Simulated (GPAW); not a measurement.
# Y L₃ ELNES/XANES of YSe (Fm-3m) from DFT, part 2 of 3

What does one-electron theory with a core hole give for the Y L₃ edge of YSe (Fm-3m)?

GPAW 26.7.0; X-ray absorption from dipole matrix elements to empty bands, plane-wave PAW LDA.

So far. Step 2 (Ground state of the crystal): The mesh shows no gap, so the system is treated as a metal and the core electron is put at the Fermi level (neutral cell). Step 3 (Spectrum without a core hole, Y atom 1): Main maxima below 30 eV (height): 2.6 eV (3.28), 7.4 eV (1.09), 11.0 eV (0.69), 16.0 eV (0.79) and 26.6 eV (0.77). At an L edge the dipole rule selects empty d (and weakly s) states on the absorber, and the strong line at the onset measures the empty part of its d band.

## Step 5: Spectrum with XCH, Y atom 1

The holes are 5.7 Å apart. In GPAW the data set carries the hole's charge, so charge=0 means a charged cell and charge=-1 a neutral one. The excited electron is kept in the cell, where it fills the lowest empty states and screens the hole. After the field has converged, empty bands are computed with the density fixed and the dipole matrix elements are summed.

xas.py

```python
import numpy as np
from ase import Atoms
from ase.parallel import parprint, paropen
from gpaw import GPAW, PW, FermiDirac, Mixer, MixerDif, setup_paths
from gpaw.test import gen
setup_paths.insert(0, '.')
gen('Y', name='fch2p', xcname='LDA', corehole=(2, 1, 1), write_xml=True)
from gpaw.mpi import world
world.barrier()

atoms = Atoms('Y4Se4',
    cell=[[0, -5.703, 0],
     [-5.703, 0, 0],
     [0, 0, -5.703]],
    scaled_positions=[[0.5, 0.5, 0.5],
     [0, 0.5, 0],
     [0.5, 0, 0],
     [0, 0, 0.5],
     [0, 0, 0],
     [0.5, 0, 0.5],
     [0, 0.5, 0.5],
     [0.5, 0.5, 0]],
    pbc=True)
atoms.calc = calc = GPAW(legacy_gpaw=True, mode=PW(430, force_complex_dtype=True), xc='LDA', setups={0: 'fch2p'},
    kpts={'size': (5, 5, 5), 'gamma': True}, occupations=FermiDirac(0.1),
    charge=-1, mixer=Mixer(0.1, 5, 50), maxiter=150,
    convergence={'density': 0.0001, 'eigenstates': 1e-6}, txt='scf.txt')
energy = atoms.get_potential_energy() + calc.get_reference_energy()
ef = calc.get_fermi_level()
out = dict(energy=energy, fermi=ef, forces=atoms.get_forces().tolist())
parprint(f'all-electron energy {energy:.4f} eV, Fermi level {ef:.4f} eV')
ev = np.array([[calc.get_eigenvalues(k, s) for k in range(len(calc.get_ibz_k_points()))] for s in range(calc.get_number_of_spins())])
out['homo'], out['lumo'], out['counts'] = ev[ev < ef].max(), ev[ev > ef].min(), sorted(set((ev < ef).sum((0, 2)).tolist()))
out['filled'] = (ev[:, 0] < ef).sum(1).tolist()

from ase.units import Ha
from gpaw.xas import dipole_matrix_elements
nb = int(calc.get_number_of_electrons() / 2) + 133
top, nb = nb, nb + 8 + nb // 12
nscf = calc.fixed_density(kpts={'size': (5, 5, 5), 'gamma': True}, nbands=nb,
    convergence={'bands': top, 'eigenstates': 5e-3}, maxiter=60, txt='nscf.txt')
cell = atoms.cell.array
ops = [cell.T @ U.T @ np.linalg.inv(cell.T) for U in nscf.wfs.kd.symmetry.op_scc]
E = np.arange(-6, 34, 0.1)
fwhm = np.interp(E, [4, 25], [1.5, 3.5])
Y, X, zero, highest = 0, 0, 1e9, 1e9
for spin in range(nscf.get_number_of_spins()):
    wfs = nscf.wfs
    mine = wfs.bd.get_slice()  # this rank's bands
    A = dipole_matrix_elements(wfs.setups[0])
    eps = np.zeros((wfs.kd.nibzkpts, nb))
    d = np.zeros((3, A.shape[1], wfs.kd.nibzkpts, nb), complex)
    for kpt in wfs.kpt_u:
        if kpt.s == spin and 0 in kpt.P_ani:
            eps[kpt.k, mine] = kpt.eps_n * Ha
            d[:, :, kpt.k, mine] = (kpt.weight * wfs.nspins / 2) ** 0.5 * np.inner(A, kpt.P_ani[0])
    world.sum(eps)
    world.sum(d)
    T = np.einsum('amkn,bmkn->abkn', d, d.conj()).real
    T = sum(np.einsum('ai,ijkn,bj->abkn', R, T, R) for R in ops) / len(ops)
    empty = eps > ef
    zero, highest = min(zero, eps[empty].min()), min(highest, eps[:, top - 1].min())
    lines = [(eps, T, empty)] if spin == 0 else lines + [(eps, T, empty)]
for eps, T, empty in lines:
    f = np.einsum('aakn->akn', T).reshape(3, -1)
    x = eps.ravel() - zero
    w = np.interp(x, E, fwhm) / 2.35482
    g = np.exp(-0.5 * ((E[:, None] - x) / w) ** 2) / (w * (2 * np.pi) ** 0.5)
    Y = Y + (f * empty.ravel()) @ g.T
    X = X + (f * ~empty.ravel()) @ g.T
out.update(E=E.round(2).tolist(), xas=Y.tolist(), xes=X.tolist(), zero=zero, valid=highest - zero, nk=len(eps), nb=nb)
for i in range(0, len(E), 10):
    parprint(f'{E[i]:7.2f}', *(f'{v:10.3e}' for v in Y[:, i]))
import json
with paropen('out.json', 'w') as f:
    json.dump(out, f)
```

Started as:

```
$ OMP_NUM_THREADS=1 mpirun -n 4 gpaw python xas.py
```

Numbers of over 12 decimals in the logs are rounded to 6 here.

Log:

```text
Input parameters:
  charge: -1
  convergence: {density: 0.0001,
                eigenstates: 1e-06}
  kpts: {gamma: True,
         size: (5, 5, 5)}
  maxiter: 150
  mixer: {backend: pulay,
          beta: 0.1,
          method: separate,
          nmaxold: 5,
          weight: 50}
  mode: {ecut: 430.0,
         force_complex_dtype: True,
         name: pw}
  occupations: {fixmagmom: False,
                name: fermi-dirac,
                width: 0.1}
  setups: {0: fch2p}

Initialize ...

[... PAW data sets ...]

Reference energy: -629914.952088  # eV

Spin-paired calculation

[... convergence settings ...]
Symmetries present (total): 48
  [... symmetry matrices ...]

125 k-points: 5 x 5 x 5 Monkhorst-Pack grid
10 k-points in the irreducible part of the Brillouin zone
       k-points in crystal coordinates                weights
   0:     0.00000000    0.00000000    0.00000000          1/125
   1:     0.20000000    0.00000000    0.00000000          6/125
   2:     0.20000000    0.20000000    0.00000000         12/125
   3:     0.20000000    0.20000000    0.20000000          8/125
   4:     0.40000000    0.00000000    0.00000000          6/125
   5:     0.40000000    0.20000000    0.00000000         24/125
   6:     0.40000000    0.20000000    0.20000000         24/125
   7:     0.40000000    0.40000000    0.00000000         12/125
   8:     0.40000000    0.40000000    0.20000000         24/125
   9:     0.40000000    0.40000000    0.40000000          8/125

Wave functions: Plane wave expansion
  Cutoff energy: 430.000 eV
  Number of coefficients (min, max): 3737, 3791
  Pulay-stress correction: 0.000000 eV/Ang^3 (de/decut=0.000000)
  Using FFTW library
  Wavefunction extrapolation:
    Improved wavefunction reuse through dual PAW basis

Occupation numbers: Fermi-Dirac:
  width: 0.1000  # eV

Eigensolver
   Davidson(niter=2)

Densities:
  Coarse grid: 28*28*28 grid
  Fine grid: 56*56*56 grid
  Total Charge: 0.000000

Density mixing:
  Method: separate
  Backend: pulay
  Linear mixing parameter: 0.1
  old densities: 5
  Width of damping distribution: 1.1
  Damping of long wavelength oscillations: 50

[... Hamiltonian set-up ...]
Number of atoms: 8
Number of atomic orbitals: 68
Number of bands in calculation: 46
Number of valence electrons: 69
Bands to converge: occupied

... initialized

Initializing position-dependent things.

Density initialized from atomic densities
Creating initial wave functions:
  46 bands from LCAO basis set

         Y      Se
       Se     Y

         Se     Y
       Y      Se

Atomic positions and initial magnetic moments

Positions:
   0 Y     -2.851500   -2.851500   -2.851500    ( 0.0000,  0.0000,  0.0000)
   1 Y     -2.851500    0.000000    0.000000    ( 0.0000,  0.0000,  0.0000)
   2 Y      0.000000   -2.851500    0.000000    ( 0.0000,  0.0000,  0.0000)
   3 Y      0.000000    0.000000   -2.851500    ( 0.0000,  0.0000,  0.0000)
   4 Se     0.000000    0.000000    0.000000    ( 0.0000,  0.0000,  0.0000)
   5 Se     0.000000   -2.851500   -2.851500    ( 0.0000,  0.0000,  0.0000)
   6 Se    -2.851500    0.000000   -2.851500    ( 0.0000,  0.0000,  0.0000)
   7 Se    -2.851500   -2.851500    0.000000    ( 0.0000,  0.0000,  0.0000)

Unit cell:
           periodic     x           y           z      points  spacing
  1. axis:    yes    0.000000   -5.703000    0.000000    28     0.2037
  2. axis:    yes   -5.703000    0.000000    0.000000    28     0.2037
  3. axis:    yes    0.000000    0.000000   -5.703000    28     0.2037

  Lengths:   5.703000   5.703000   5.703000
  Angles:   90.000000  90.000000  90.000000

Effective grid spacing dv^(1/3) = 0.2037

iter:   1   -68.609455
iter:   2   -62.649823   -0.64  -1.04
iter:   3   -62.352555   -1.31  -1.33
iter:   4   -62.224343   -2.22  -1.55
iter:   5   -62.185494   -1.55  -1.60
iter:   6   -62.251722   -2.39  -2.10
iter:   7   -62.161023   -2.64  -1.96
iter:   8   -62.159120   -3.76  -2.50
iter:   9   -62.158802c  -3.83  -2.69
iter:  10   -62.158681c  -4.40  -3.25
iter:  11   -62.158656c  -4.78  -3.56
iter:  12   -62.158615c  -4.92  -3.66
iter:  13   -62.158695c  -5.00  -3.72
iter:  14   -62.158671c  -5.26  -3.80
iter:  15   -62.158646c  -5.35  -4.18c
iter:  16   -62.158641c  -5.54  -4.50c
iter:  17   -62.158640c  -5.66  -4.62c
iter:  18   -62.158645c  -5.79  -5.01c
iter:  19   -62.158645c  -5.89  -5.36c
iter:  20   -62.158646c  -5.99  -5.41c
iter:  21   -62.158647c  -6.08c -5.43c

Converged after 21 iterations.

Dipole moment: (0.000000, 0.000000, 0.000000) |e|*Ang

Energy contributions relative to reference atoms: (reference = -629914.952088)

Kinetic:        +44.127901
Potential:      -40.641292
External:        +0.000000
XC:             -64.469699
Entropy (-ST):   -0.255423
Local:           -1.047845
SIC:             +0.000000
--------------------------
Free energy:    -62.286358
Extrapolated:   -62.158647

Showing only first 2 kpts
 Kpt  Band  Eigenvalues  Occupancy
  0    32      6.88625    2.00000
  0    33      6.88625    2.00000
  0    34      6.88625    2.00000
  0    35      8.71980    1.97088

  1    32      7.01064    2.00000
  1    33      7.62925    2.00000
  1    34      7.62925    2.00000
[...]
Fermi level: 9.14128

No gap
No difference between direct/indirect transitions

Forces in eV/Ang:
  0 Y     0.00000    0.00000    0.00000
  1 Y     0.00000   -0.00000   -0.00000
  2 Y    -0.00000    0.00000   -0.00000
  3 Y    -0.00000   -0.00000    0.00000
  4 Se   -0.00000   -0.00000   -0.00000
  5 Se    0.00000    0.00000    0.00000
  6 Se    0.00000    0.00000    0.00000
  7 Se    0.00000    0.00000    0.00000
Scalar-relativistic atomic LDA calculation for Y (Yttrium, Z=39)
Core hole in 2p state (2p occupation: 5.0)
750 radial gridpoints.
|------------------------------------------------|
|------------------------------------------------|
[... the atom generator's iteration count ...]

Energy contributions:
-------------------------
Kinetic:    +3390.169410
XC:          -101.586326
Potential:  -6591.707672
-------------------------
Total:      -3303.124588

state      eigenvalue         ekin         rmax
-----------------------------------------------
1s^2.0 :  -624.020649   785.933785        0.025
2s^2.0 :   -88.104979   159.718374        0.140
2p^5.0 :   -79.278025   154.656858        0.112
3s^2.0 :   -14.821145    41.563665        0.416
3p^6.0 :   -11.851076    38.628153        0.408
3d^10.0:    -6.902769    34.281661        0.347
4s^2.0 :    -2.317952     8.978980        1.088
4p^6.0 :    -1.537864     7.230238        1.182
4d^1.0 :    -0.465087     3.600285        1.531
5s^2.0 :    -0.408502     1.464135        2.930
5p^0.0 :    -0.262947     1.007025        3.543
-----------------------------------------------
(units: Bohr and Hartree)

Generating PAW setup
Kinetic energy of the core from tauc = 3378.447297
Cutoffs:
rc(s)=2.510
rc(p)=2.490
rc(d)=2.430
rc(vbar)=2.450
rc(comp)=2.410
rc(nct)=2.510

Kinetic energy of the core states: 3322.301470
Charge: 1.0
Core electrons: 27.0
Valence electrons: 11.0
Pseudo-core charge: 0.001449
Shape function alpha=1.722
Pseudo-electron charge 6.524097
state    eigenvalue         norm
--------------------------------
4s(2) :    -2.317952     0.579399
5s(2) :    -0.408502     0.963008
4p(6) :    -1.537864     0.451215
5p(0) :    -0.262947     0.957472
4d(1) :    -0.465087     0.730544
*d    :     0.534913
--------------------------------

Diagonalizing with gridspacing h=0.050

state   all-electron     PAW
-------------------------------
4s:      -2.317952    -2.318410
4p:      -1.537864    -1.538528
4d:      -0.465087    -0.465594
*f:                   -0.036509
-------------------------------
all-electron energy -629977.1107 eV, Fermi level 9.1413 eV
[...]
31.00  1.005e-05  1.005e-05  1.005e-05
  32.00  9.540e-06  9.540e-06  9.540e-06
  33.00  9.857e-06  9.857e-06  9.857e-06
```

Run time: 30 s. Hardware: 4 MPI ranks of Intel Xeon 6975P-C (Granite Rapids), shared host; peak memory 0.27 GiB.

The Y L₃ spectrum, Y atom 1, excited-electron core hole (neutral cell) (energy from the lowest empty level; intensity scaled to a mean of 1 over the first 20 eV):

```tsv
E (eV)	intensity
-2.0	0.01
-0.5	1.18
1.0	3.66
2.5	2.50
4.0	0.90
5.5	0.51
7.0	0.83
8.5	0.67
10.0	0.54
11.5	0.53
13.0	0.46
14.5	0.67
16.0	0.74
17.5	0.55
19.0	0.48
20.5	0.50
22.0	0.51
23.5	0.58
25.0	0.72
26.5	0.75
28.0	0.65
29.5	0.57
31.0	0.49
```

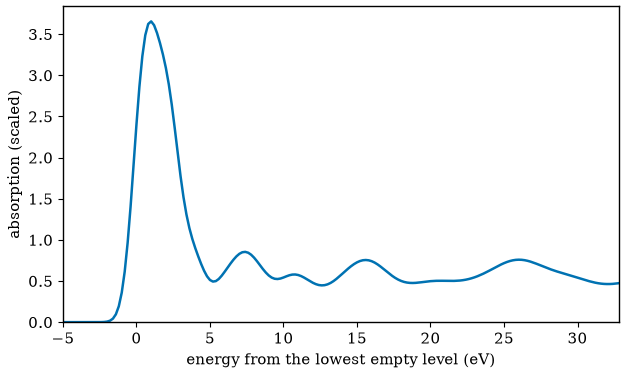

The Y L₃ edge, Y atom 1, excited-electron core hole (neutral cell): main maxima at 1.0, 7.4 and 26.0 eV.

Main maxima below 30 eV (height): 1.0 eV (3.66), 7.4 eV (0.85), 15.6 eV (0.76) and 26.0 eV (0.76). 

## Step 6: Supercell without a hole, the energy reference

The cell and mesh change for the next run, so it gets a reference energy of its own.

scf.py

```python
import numpy as np
from ase import Atoms
from ase.parallel import parprint, paropen
from gpaw import GPAW, PW, FermiDirac, Mixer, MixerDif, setup_paths
from gpaw.test import gen
setup_paths.insert(0, '.')
gen('Y', name='nch2p', xcname='LDA', corehole=(2, 1, 0), write_xml=True)
from gpaw.mpi import world
world.barrier()

atoms = Atoms('Y2Se2',
    cell=[[0, -2.8515, -2.8515],
     [0, -2.8515, 2.8515],
     [-5.703, 0, 0]],
    scaled_positions=[[0, 0, 0.5],
     [0.5, 0.5, 0],
     [0, 0, 0],
     [0.5, 0.5, 0.5]],
    pbc=True)
atoms.calc = calc = GPAW(legacy_gpaw=True, mode=PW(430, force_complex_dtype=True), xc='LDA', setups={0: 'nch2p'},
    kpts={'size': (6, 6, 5), 'gamma': True}, occupations=FermiDirac(0.1),
    charge=0, mixer=Mixer(0.1, 5, 50), maxiter=150,
    convergence={'density': 0.0001, 'eigenstates': 1e-6}, txt='scf.txt')
energy = atoms.get_potential_energy() + calc.get_reference_energy()
ef = calc.get_fermi_level()
out = dict(energy=energy, fermi=ef, forces=atoms.get_forces().tolist())
parprint(f'all-electron energy {energy:.4f} eV, Fermi level {ef:.4f} eV')
ev = np.array([[calc.get_eigenvalues(k, s) for k in range(len(calc.get_ibz_k_points()))] for s in range(calc.get_number_of_spins())])
out['homo'], out['lumo'], out['counts'] = ev[ev < ef].max(), ev[ev > ef].min(), sorted(set((ev < ef).sum((0, 2)).tolist()))
out['filled'] = (ev[:, 0] < ef).sum(1).tolist()
import json
with paropen('out.json', 'w') as f:
    json.dump(out, f)
```

Started as:

```
$ OMP_NUM_THREADS=1 mpirun -n 4 gpaw python scf.py
```

Log:

```text
Input parameters:
  convergence: {density: 0.0001,
                eigenstates: 1e-06}
  kpts: {gamma: True,
         size: (6, 6, 5)}
  maxiter: 150
  mixer: {backend: pulay,
          beta: 0.1,
          method: separate,
          nmaxold: 5,
          weight: 50}
  mode: {ecut: 430.0,
         force_complex_dtype: True,
         name: pw}
  occupations: {fixmagmom: False,
                name: fermi-dirac,
[...]
5s(2) :    -0.155371     0.971849
4p(6) :    -1.027192     0.548140
5p(0) :    -0.054980     0.976393
4d(1) :    -0.097195     0.865310
*d    :     0.902805
--------------------------------

Diagonalizing with gridspacing h=0.050

state   all-electron     PAW
-------------------------------
4s:      -1.763072    -1.763529
4p:      -1.027192    -1.027856
4d:      -0.097195    -0.097523
*f:                    0.059866
-------------------------------
all-electron energy -316036.5514 eV, Fermi level 9.2954 eV
[key lines of the parts left out:]
Converged after 13 iterations.
Dipole moment: (0.000000, 0.000000, -0.000000) |e|*Ang
Free energy:    -26.462252
Fermi level: 9.29540
```

Wall time 7.6 s (4 MPI ranks); peak memory 0.18 GiB.

## Step 7: Spectrum with XCH, Y atom 1

A smaller cell brings the holes closer; here they are 4.0 Å apart.

Changed against the first core-hole run: supercell atoms from 8 to 4; the field's mesh follows (5×5×5 to 6×6×5).

xas.py, as its differences from that of step 5:

```diff
@@ -10,17 +10,13 @@
 
-atoms = Atoms('Y4Se4',
-    cell=[[0, -5.703, 0],
-     [-5.703, 0, 0],
-     [0, 0, -5.703]],
-    scaled_positions=[[0.5, 0.5, 0.5],
-     [0, 0.5, 0],
-     [0.5, 0, 0],
-     [0, 0, 0.5],
+atoms = Atoms('Y2Se2',
+    cell=[[0, -2.8515, -2.8515],
+     [0, -2.8515, 2.8515],
+     [-5.703, 0, 0]],
+    scaled_positions=[[0, 0, 0.5],
+     [0.5, 0.5, 0],
      [0, 0, 0],
-     [0.5, 0, 0.5],
-     [0, 0.5, 0.5],
-     [0.5, 0.5, 0]],
+     [0.5, 0.5, 0.5]],
     pbc=True)
 atoms.calc = calc = GPAW(legacy_gpaw=True, mode=PW(430, force_complex_dtype=True), xc='LDA', setups={0: 'fch2p'},
-    kpts={'size': (5, 5, 5), 'gamma': True}, occupations=FermiDirac(0.1),
+    kpts={'size': (6, 6, 5), 'gamma': True}, occupations=FermiDirac(0.1),
     charge=-1, mixer=Mixer(0.1, 5, 50), maxiter=150,
@@ -37,5 +33,5 @@
 from gpaw.xas import dipole_matrix_elements
-nb = int(calc.get_number_of_electrons() / 2) + 133
+nb = int(calc.get_number_of_electrons() / 2) + 68
 top, nb = nb, nb + 8 + nb // 12
-nscf = calc.fixed_density(kpts={'size': (5, 5, 5), 'gamma': True}, nbands=nb,
+nscf = calc.fixed_density(kpts={'size': (7, 7, 5), 'gamma': True}, nbands=nb,
     convergence={'bands': top, 'eigenstates': 5e-3}, maxiter=60, txt='nscf.txt')
```

Started as:

```
$ OMP_NUM_THREADS=1 mpirun -n 4 gpaw python xas.py
```

Log:

```text
Input parameters:
  charge: -1
  convergence: {density: 0.0001,
                eigenstates: 1e-06}
  kpts: {gamma: True,
         size: (6, 6, 5)}
  maxiter: 150
  mixer: {backend: pulay,
          beta: 0.1,
          method: separate,
          nmaxold: 5,
          weight: 50}
  mode: {ecut: 430.0,
         force_complex_dtype: True,
         name: pw}
  occupations: {fixmagmom: False,
[...]
*d    :     0.534913
--------------------------------

Diagonalizing with gridspacing h=0.050

state   all-electron     PAW
-------------------------------
4s:      -2.317952    -2.318410
4p:      -1.537864    -1.538528
4d:      -0.465087    -0.465594
*f:                   -0.036509
-------------------------------
all-electron energy -313940.6709 eV, Fermi level 9.0289 eV
[...]
32.00  9.533e-06  9.372e-06  9.372e-06
  33.00  9.838e-06  9.822e-06  9.822e-06
[key lines of the parts left out:]
Converged after 21 iterations.
Dipole moment: (0.000000, 0.000000, -0.000000) |e|*Ang
Free energy:    -35.891055
Fermi level: 9.02892
```

Elapsed: 16 s, on 4 MPI ranks; peak memory 0.25 GiB.

These settings depart from the first run's and aren't meant as converged.

Against the first run the r.m.s. difference is 7 %. The highest intensity below 24 eV goes from 1.0 eV (3.66) to 1.0 eV (3.96).

```tsv
E (eV)	first run	this run
-2.0	0.01	0.00
-0.5	1.18	0.88
1.0	3.66	3.96
2.5	2.50	2.34
4.0	0.90	0.85
5.5	0.51	0.53
7.0	0.83	0.86
8.5	0.67	0.67
10.0	0.54	0.54
11.5	0.53	0.53
13.0	0.46	0.46
14.5	0.67	0.67
16.0	0.74	0.73
17.5	0.55	0.55
19.0	0.48	0.48
20.5	0.50	0.50
22.0	0.51	0.51
23.5	0.58	0.59
25.0	0.72	0.73
26.5	0.75	0.76
28.0	0.65	0.65
29.5	0.57	0.55
31.0	0.49	0.48
```

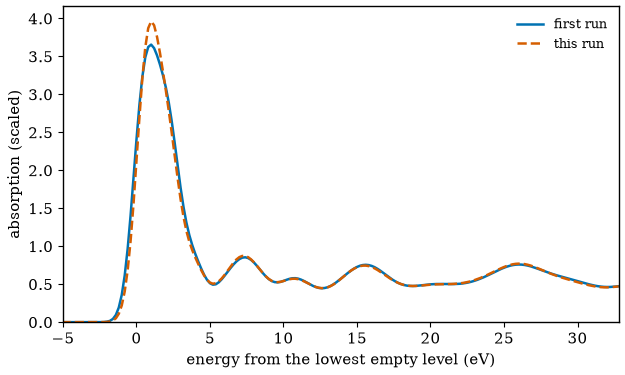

This run beside the first core-hole run.

[end of part 2 of 3]

[Banner, clock and machine lines of the logs are left out without a mark of their own.]

[Logs are printed without paths, hosts, clocks, repeated set-up lines and the standing remarks that a program may print on its own settings, such as how far it seeks lower states.]

[Hosts, paths, dates, database ids (printed as entryN), source tags and the programs' standing remarks are cut or masked in the printed files.]

[Lists of maxima count a maximum above −3 eV only where it reaches 4 % of the highest in the window and stands out from its surroundings by 2 % of it (1.5 % where it reaches 55 %); shoulders and weaker maxima are passed over, and of the rest the first, up to two pre-edge ones and the few strongest are named.]
